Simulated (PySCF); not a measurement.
## Electronic structure of H5O5PSi2 (SMILES O=P(O)(O)O[Si]O[SiH3]) (triplet) in real space

The calculation's input:

```
{"job": {"kind": "epr"}, "charge": 0, "multiplicity": 3}
Si    -0.033616    -1.424610    -1.463611
O      1.534698    -1.084006    -1.045809
Si     2.350175    -0.983416     0.421745
O     -1.082600    -0.090075    -1.399979
P     -1.754854     0.467087    -0.040789
O     -2.704517    -0.415569     0.647719
O     -2.324386     1.880917    -0.551925
O     -0.479708     0.885964     0.850816
H      1.552233    -1.625035     1.504036
H      3.659710    -1.673045     0.258313
H      2.587441     0.456449     0.730807
H     -3.278592     1.927932    -0.408764
H     -0.015773     1.660051     0.504871
```

Command:

```sh
OMP_NUM_THREADS=1 python cluster_run.py task.json out
```

Geometry: PBE0-D3(BJ)/def2-SVP.

The calculation used UKS B3LYP, IGLO-III on O P Si, pcH-1 on H, non-relativistic, mean-field spin-orbit, GIAO in PySCF.

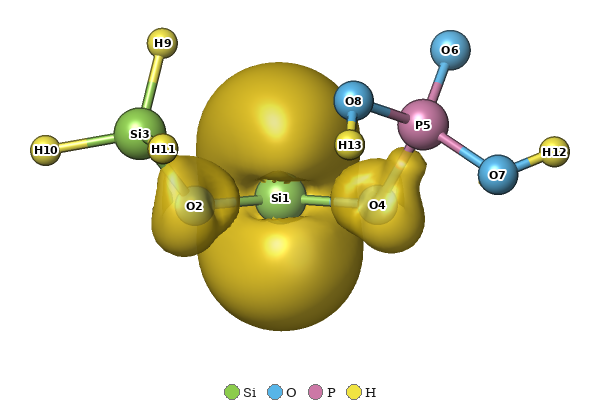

Figure 1. Isosurface of the spin density (α minus β) at +0.02 e/Å³ (yellow), seen from one side.

Which atoms carry the spin?

The unpaired spin (2 electrons) lies mostly on Si1 (about 1.6), O2 (about 0.2) and O4 (about 0.2), in electrons by Hirshfeld's partition.

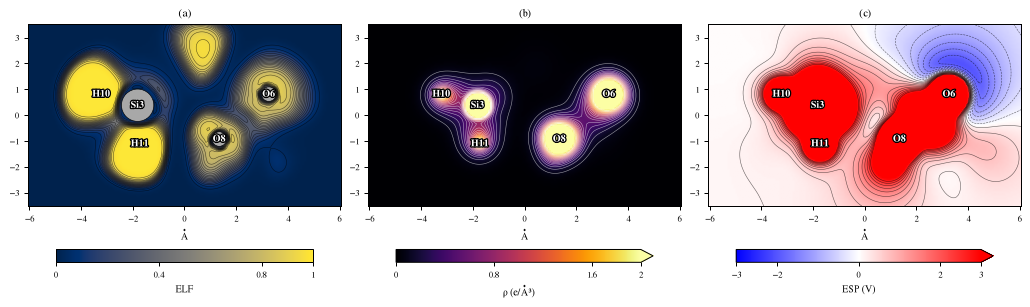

Figure 2. (a) ELF; (b) total electron density; (c) molecular electrostatic potential on the plane of atoms H10, Si3 and H11. Grey discs cover the atomic cores in the ELF map.

What does the map show?

The section cuts through Si, O and H sites. Si–H (1.49 Å): the density is about 0.82 e/Å³ at the midpoint; the ELF climbs to about 1 towards the hydrogen, as it does in any bond to H. The ELF also peaks beside O6, away from the bonds: non-bonding electrons, paired or unpaired. In this plane, outside the dense part of the molecule, the potential is most negative (−2.0 V) near O6.

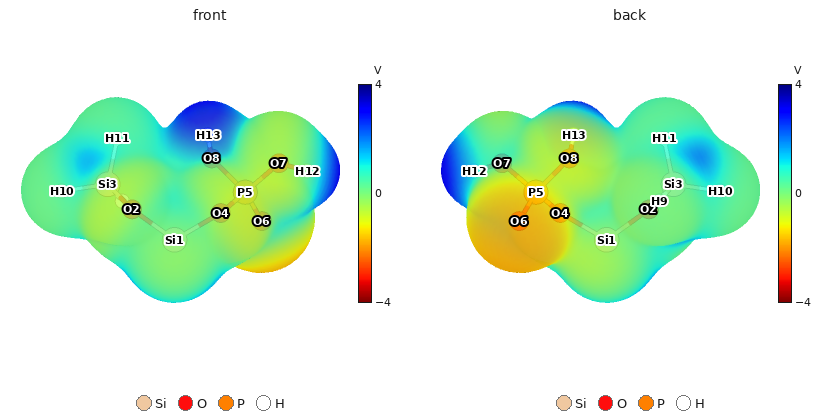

Figure 3. The electrostatic potential painted on the density surface at 0.002 e/bohr³, seen from the front and from behind; red is negative and blue positive.

Describe the electrostatic potential map.

The most negative region (about −1.9 V, or −44 kcal/mol for a unit charge) lies over O6, the most positive (about +3.1 V, or +71 kcal/mol for a unit charge) over H12 and H13. O6 is a likely acceptor of a hydrogen bond.

Time and hardware: the PySCF run behind this (13 atoms in its input) took 3.6 min (wall time) on one thread of Arm Neoverse V2, with a peak memory of 1.5 GiB. The host was shared with other jobs, which can slow a run.
